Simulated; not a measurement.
Single-point calculation, with input and output: Cd₂SO (part 1 of 2)

Cd₂SO (P4/mmm, 4 atoms in the cell), computed with independent-particle optics of PBE with spin-orbit coupling bands, plane waves, PAW.

The structure was built on a prototype by a generator; it need not be a known phase. The geometry comes from this level: r2SCAN. Figures and captions count atoms from 1; the log counts them from 0 in places.

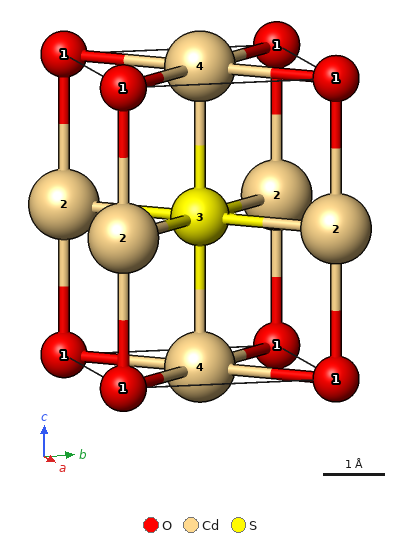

*The input geometry (ball-and-stick view of the cell of the calculation, seen slightly off an axis; atoms are numbered from 1 in the order of the input).*

Near neighbours in the crystal (not all of them lie inside the picture): O has 6 Cd at 2.52 to 2.58 Å; Cd has 2 O at 2.52 Å and 4 S at 2.58 Å; S has 6 Cd at 2.52 to 2.58 Å; Cd has 4 O at 2.58 Å and 2 S at 2.52 Å.

Summary:

- outcome: converged
- space group (tolerance 0.01 Å): P4/mmm (123)
- electrons treated: 52
- free energy: −17983.6567 eV
- Fermi energy: 11.125 eV
- band gap: 0.07 eV
- net moment of the cell: 0.00 μB
- integrated absolute moment: 0.00 μB
- hardware: 4 threads of Arm Neoverse N1, 98 GiB of memory available, shared host
- wall time: 6.9 min (CPU time 15 min)
- peak memory: 1.2 GiB

Remarks:

The program warns: the optical spectrum is taken on partly filled bands.

The input:
```yaml
crystal:
  lattice:
    - [3.6508322947, 0.0, 0.0]
    - [0.0, 3.6508322947, 0.0]
    - [0.0, 0.0, 5.032876978]
  atoms:
    - { symbol: O, position: [0.0, 0.0, 0.0] }
    - { symbol: Cd, position: [0.0, 0.0, 0.5] }
    - { symbol: S, position: [0.5, 0.5, 0.5] }
    - { symbol: Cd, position: [0.5, 0.5, 0.0] }
kpoints:
  mp_grid: { grid: [4, 4, 4] }
hamiltonian:
  xc: pbe
scf:
  occupations: { method: fermi_dirac, width: 0.02 }
  n_extra_bands: 32
magnetization:
  noncollinear: true
  spin_orbit: true
output:
  optics: { e_range: [0, 12], de: 0.05, sigma: 0.1, bands: scf }
```

Launch command:
```bash
dft run input.yaml --threads 4 --pin off --max-ram 3686MiB --backend cpu --events-out ev --progress --plain --runs-dir out
```

What the program printed:
```
scf.n_extra_bands = 32 over 52 filled bands (N_el = 52.0): the run solves 84 bands
Engine: dft, aarch64-unknown-linux-gnu
Pseudopotentials: kind: paw_fr
Pseudopotential: O, paw_fr, valence charge 6, recommended cutoff 420 eV (normal), O.paw#standard-fr
Pseudopotential: Cd, paw_fr, valence charge 20, recommended cutoff 420 eV (normal), Cd.paw#standard-fr
Pseudopotential: S, paw_fr, valence charge 6, recommended cutoff 420 eV (normal), S.paw#standard-fr
Functional definition: PBE
  parameter kappa = 0.804
  parameter beta = 0.06672455060314922
  exchange = pbe_x(kappa = kappa, mu = beta*pi^2/3)
  correlation = pbe_c(beta = beta)
non-collinear run that drives no moment, with spin-orbit: no starting moment large enough to seed its density (crystal.atoms[].spin), no starting occupations that ask for one, no magnetisation constraint and no magnetic field, so the semilocal B_xc is pinned to zero
Crystal: 4 atoms, lattice volume = 67.081 Å³
Basis set: ecut = 420 eV, 1297 PW (Γ)
Bands: 84, of which v1, the nominal top of the filled ones, is band 52 counted from 1 (51 counted from 0)
Symmetry: 16 space group operations + 16 with time reversal
Magnetic group: BNS 123.340 (UNI 1000), of the structure as read, at distance tolerance 4.1e-5 Å
k-points: 18 of 64
Projection manifold: j_resolved (fully-relativistic pseudo-atomic orbitals)
Non-local potential: O, projectors of the file, l = 0: 2, l = 1: 4, l = 2: 2
Non-local potential: Cd, projectors of the file, l = 0: 3, l = 1: 4, l = 2: 4, l = 3: 2
Non-local potential: S, projectors of the file, l = 0: 2, l = 1: 4, l = 2: 4
PAW form: soft (Blöchl's): semilocal exchange-correlation on the pseudo side does not see the compensation charge
PAW one-centre angular grid: O, 110 points (default); XC on 64 Gauss nodes
PAW one-centre angular grid: Cd, 590 points (default); XC on 64 Gauss nodes
PAW one-centre angular grid: S, 110 points (default); XC on 64 Gauss nodes
Initial density: superposition of atomic densities (chi_scale 0.1, normalization cell, long waves kept (reshape's long-wave potential 0.04 eV rms))
Initial wavefunctions: pseudopotential atomic-orbital guess
Functional: x = pbe(κ = 0.804, μ = 0.2195149727645171), c = pbe(β = 0.06672455060314922)
SCF iter   1: F=—  HF=-17984.752662 eV  |F-HF|=—  |Δ(HF+E_count)|=         —  Δρ=9.62e-2  dr2=6.56e0  dr2_m=0.00e0 (ungated)  ethr=3.10e-3  |M|=0.00e0 ∫|m|=0.00e0 μB  |m|>n=0.0e0 m-floor=0.0e0 τ_xc=0.0e0  β_m=0.30  ⟨swp⟩=6.0  Hψ=3279  notcnv=0  defer=264
preconditioner: auto → Kerker (q_TF=auto, 2.615 Å⁻¹)  [metal: Δε(μ)=0.036 eV  Ē_g=18.090 eV  σ=0.020 eV  W_gap=0.39  n_scr=20 (ndim 8)  ℏωp=27.2 eV  f_vac=0.000  D(μ)=1.64/eV (n_scr^D=6)]
spin=Noncollinear: Kerker preconditioning applied to the charge; magnetization (m_x, m_y, m_z) channels mix plain (no charge-response kernel on spin).
SCF iter   2: F=—  HF=-17983.788586 eV  |F-HF|=—  |Δ(HF+E_count)|=   9.64e-1  Δρ=3.34e-2  dr2=7.59e-1  dr2_m=0.00e0 (ungated)  ethr=3.10e-3  |M|=0.00e0 ∫|m|=0.00e0 μB  |m|>n=0.0e0 m-floor=0.0e0 τ_xc=0.0e0  β_m=0.35  ⟨swp⟩=2.0  Hψ=1249  notcnv=0  defer=480
preconditioner: auto → Resta (q_TF=auto, 2.615 Å⁻¹)  ε∞=3.3  [insulator: Δε(μ)=0.132 eV  Ē_g=18.026 eV  σ=0.020 eV  W_gap=0.92  n_scr=20 (ndim 8)  ℏωp=27.2 eV  f_vac=0.000  D(μ)=0.20/eV (n_scr^D=0)  ε∞_Penn≈3.3]
spin=Noncollinear: Resta preconditioning applied to the charge; magnetization (m_x, m_y, m_z) channels mix plain (no charge-response kernel on spin).
SCF iter   3: F=—  HF=-17983.671757 eV  |F-HF|=—  |Δ(HF+E_count)|=   1.17e-1  Δρ=1.68e-2  dr2=1.94e-1  dr2_m=0.00e0 (ungated)  ethr=1.46e-3  |M|=0.00e0 ∫|m|=0.00e0 μB  |m|>n=0.0e0 m-floor=0.0e0 τ_xc=0.0e0  β_m=0.54  ⟨swp⟩=1.9  Hψ=920  notcnv=0  defer=490
SCF iter   4: F=—  HF=-17983.655325 eV  |F-HF|=—  |Δ(HF+E_count)|=   1.64e-2  Δρ=4.71e-3  dr2=1.24e-2  dr2_m=0.00e0 (ungated)  ethr=3.73e-4  |M|=0.00e0 ∫|m|=0.00e0 μB  |m|>n=0.0e0 m-floor=0.0e0 τ_xc=0.0e0  β_m=0.66  ⟨swp⟩=2.1  Hψ=844  notcnv=0  defer=490
SCF iter   5: F=—  HF=-17983.656350 eV  |F-HF|=—  |Δ(HF+E_count)|=   1.03e-3  Δρ=9.77e-4  dr2=5.50e-4  dr2_m=0.00e0 (ungated)  ethr=2.39e-5  |M|=0.00e0 ∫|m|=0.00e0 μB  |m|>n=0.0e0 m-floor=0.0e0 τ_xc=0.0e0  β_m=0.79  ⟨swp⟩=2.1  Hψ=1119  notcnv=0  defer=486
SCF iter   6: F=—  HF=-17983.656710 eV  |F-HF|=—  |Δ(HF+E_count)|=   3.60e-4  Δρ=2.16e-4  dr2=2.58e-5  dr2_m=0.00e0 (ungated)  ethr=1.06e-6  |M|=0.00e0 ∫|m|=0.00e0 μB  |m|>n=0.0e0 m-floor=0.0e0 τ_xc=0.0e0  β_m=0.89  ⟨swp⟩=2.0  Hψ=781  notcnv=0  defer=486
SCF iter   7: F=—  HF=-17983.656746 eV  |F-HF|=—  |Δ(HF+E_count)|=   3.53e-5  Δρ=4.80e-5  dr2=2.03e-6  dr2_m=0.00e0 (ungated)  ethr=4.95e-8  |M|=0.00e0 ∫|m|=0.00e0 μB  |m|>n=0.0e0 m-floor=0.0e0 τ_xc=0.0e0  β_m=0.95  ⟨swp⟩=2.1  Hψ=836  notcnv=0  defer=486
SCF iter   8: F=—  HF=-17983.656724 eV  |F-HF|=—  |Δ(HF+E_count)|=   2.13e-5  Δρ=1.92e-5  dr2=3.55e-7  dr2_m=0.00e0 (ungated)  ethr=3.91e-9  |M|=0.00e0 ∫|m|=0.00e0 μB  |m|>n=0.0e0 m-floor=0.0e0 τ_xc=0.0e0  β_m=0.90  ⟨swp⟩=2.0  Hψ=806  notcnv=0  defer=486
SCF iter   9: F=—  HF=-17983.656724 eV  |F-HF|=—  |Δ(HF+E_count)|=   5.59e-9  Δρ=5.30e-6  dr2=1.58e-8  dr2_m=0.00e0 (ungated)  ethr=6.83e-10  |M|=0.00e0 ∫|m|=0.00e0 μB  |m|>n=0.0e0 m-floor=0.0e0 τ_xc=0.0e0  β_m=0.88  ⟨swp⟩=2.1  Hψ=805  notcnv=0  defer=486
SCF iter  10: F=—  HF=-17983.656724 eV  |F-HF|=—  |Δ(HF+E_count)|=  9.13e-10  Δρ=1.48e-6  dr2=1.02e-9  dr2_m=0.00e0 (ungated)  ethr=3.03e-11  |M|=0.00e0 ∫|m|=0.00e0 μB  |m|>n=0.0e0 m-floor=0.0e0 τ_xc=0.0e0  β_m=0.82  ⟨swp⟩=2.0  Hψ=960  notcnv=0  defer=486
SCF iter  11: F=—  HF=-17983.656724 eV  |F-HF|=—  |Δ(HF+E_count)|=  2.18e-11  Δρ=4.12e-7  dr2=1.15e-10  dr2_m=0.00e0 (ungated)  ethr=1.96e-12  |M|=0.00e0 ∫|m|=0.00e0 μB  |m|>n=0.0e0 m-floor=0.0e0 τ_xc=0.0e0  β_m=0.80  ⟨swp⟩=2.0  Hψ=928  notcnv=0  defer=486
SCF iter  12: F=—  HF=-17983.656724 eV  |F-HF|=—  |Δ(HF+E_count)|=  7.28e-12  Δρ=2.13e-7  dr2=2.50e-11  dr2_m=0.00e0 (ungated)  ethr=1.00e-12  |M|=0.00e0 ∫|m|=0.00e0 μB  |m|>n=0.0e0 m-floor=0.0e0 τ_xc=0.0e0  β_m=0.79  ⟨swp⟩=2.0  Hψ=565  notcnv=0  defer=486
SCF iter  13: F=-17983.656724 eV  HF=-17983.656724 eV  |F-HF|=0.00e0  |Δ(HF+E_count)|=  3.64e-12  Δρ=5.66e-8  dr2=1.64e-12  dr2_m=0.00e0 (ungated)  ethr=1.00e-12  |M|=0.00e0 ∫|m|=0.00e0 μB  |m|>n=0.0e0 m-floor=0.0e0 τ_xc=0.0e0  ⟨swp⟩=10.0  Hψ=3630  notcnv=0
SCF 1 converged in 13 iterations: F = -17983.656724 eV  dr2 = 1.64e-12
  greatest PAW one-centre occupation: 1.000 electrons in one spin orbital (limit 2), on the Cd atom at site 1 (counted from 0), in its partial waves of l = 0
```

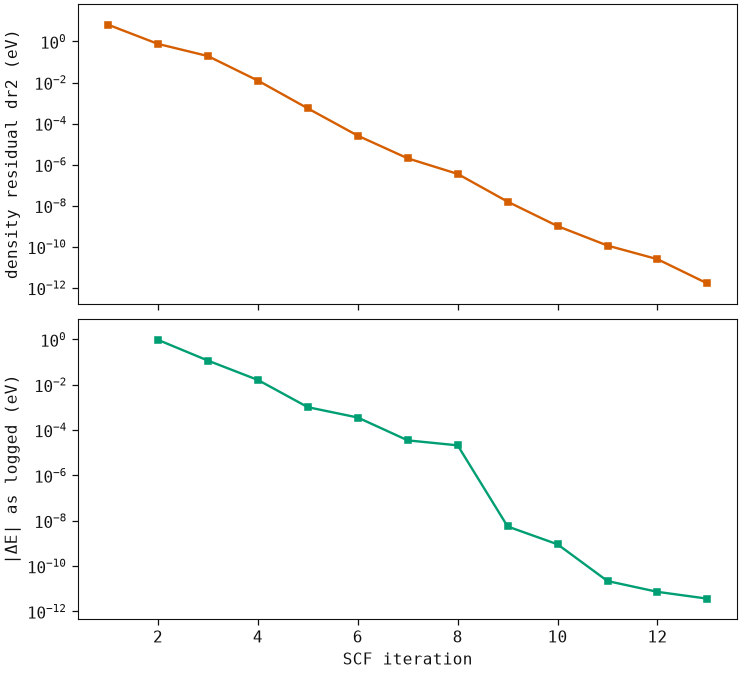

*Convergence of the self-consistent field: density residual dr2 and size of the energy change against the SCF iteration.*

The residual falls at every step.

```
Optics k sum: 0 of 18 k-points
Optics k sum: 1 of 18 k-points
Optics k sum: 2 of 18 k-points
Optics k sum: 3 of 18 k-points
Optics k sum: 4 of 18 k-points
Optics k sum: 5 of 18 k-points
Optics k sum: 6 of 18 k-points
Optics k sum: 7 of 18 k-points
Optics k sum: 8 of 18 k-points
Optics k sum: 9 of 18 k-points
Optics k sum: 10 of 18 k-points
Optics k sum: 11 of 18 k-points
Optics k sum: 12 of 18 k-points
Optics k sum: 13 of 18 k-points
Optics k sum: 14 of 18 k-points
Optics k sum: 15 of 18 k-points
Optics k sum: 16 of 18 k-points
Optics k sum: 17 of 18 k-points
Optics k sum: 18 of 18 k-points
Optics k sum: 0 of 18 k-points
Optics k sum: 1 of 18 k-points
Optics k sum: 2 of 18 k-points
Optics k sum: 3 of 18 k-points
Optics k sum: 4 of 18 k-points
Optics k sum: 5 of 18 k-points
Optics k sum: 6 of 18 k-points
Optics k sum: 7 of 18 k-points
Optics k sum: 8 of 18 k-points
Optics k sum: 9 of 18 k-points
Optics k sum: 10 of 18 k-points
Optics k sum: 11 of 18 k-points
Optics k sum: 12 of 18 k-points
Optics k sum: 13 of 18 k-points
Optics k sum: 14 of 18 k-points
Optics k sum: 15 of 18 k-points
Optics k sum: 16 of 18 k-points
Optics k sum: 17 of 18 k-points
Optics k sum: 18 of 18 k-points
Optics k sum: 0 of 18 k-points
Optics k sum: 1 of 18 k-points
Optics k sum: 2 of 18 k-points
Optics k sum: 3 of 18 k-points
Optics k sum: 4 of 18 k-points
Optics k sum: 5 of 18 k-points
Optics k sum: 6 of 18 k-points
Optics k sum: 7 of 18 k-points
Optics k sum: 8 of 18 k-points
Optics k sum: 9 of 18 k-points
Optics k sum: 10 of 18 k-points
Optics k sum: 11 of 18 k-points
Optics k sum: 12 of 18 k-points
Optics k sum: 13 of 18 k-points
Optics k sum: 14 of 18 k-points
Optics k sum: 15 of 18 k-points
Optics k sum: 16 of 18 k-points
Optics k sum: 17 of 18 k-points
Optics k sum: 18 of 18 k-points
Optics k sum: 0 of 18 k-points
Optics k sum: 1 of 18 k-points
Optics k sum: 2 of 18 k-points
Optics k sum: 3 of 18 k-points
Optics k sum: 4 of 18 k-points
Optics k sum: 5 of 18 k-points
Optics k sum: 6 of 18 k-points
Optics k sum: 7 of 18 k-points
Optics k sum: 8 of 18 k-points
Optics k sum: 9 of 18 k-points
Optics k sum: 10 of 18 k-points
Optics k sum: 11 of 18 k-points
Optics k sum: 12 of 18 k-points
Optics k sum: 13 of 18 k-points
Optics k sum: 14 of 18 k-points
Optics k sum: 15 of 18 k-points
Optics k sum: 16 of 18 k-points
Optics k sum: 17 of 18 k-points
Optics k sum: 18 of 18 k-points
SCF converged after 13 iterations
Magnetization: |M| = 0.0000 μB,  M = (+0.0000, +0.0000, +0.0000) μB
Absolute magnetization: 0.0000 μB (∫|m|)
```
